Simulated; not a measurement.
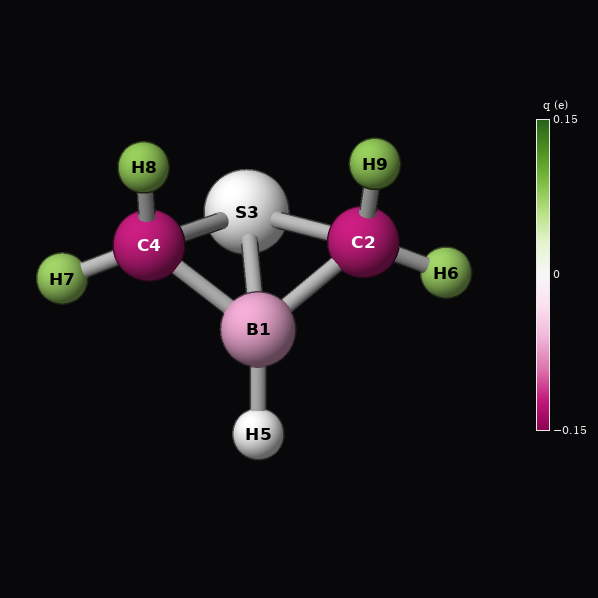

Atoms are coloured by their Mulliken charges. Computed geometry: PBE-D4/def2-SVP optimisation. No frequency run is at hand to confirm it as a minimum. Properties computed with RKS PBE-D4/def2-SVP.

Give the Mulliken charges atom by atom.

```
atom  value (e)
  B1      −0.07
  C2      −0.12
  S3       0.00
  C4      −0.12
  H5       0.00
  H6       0.07
  H7       0.07
  H8       0.08
  H9       0.08
```

Mulliken values depend strongly on the basis set and can even reverse the polarity of a bond.

The run behind this (9 atoms in its input) needed 29 s (wall time) on 2 threads of Arm Neoverse V2. The host was shared, so the time is rough. The program was a development build.
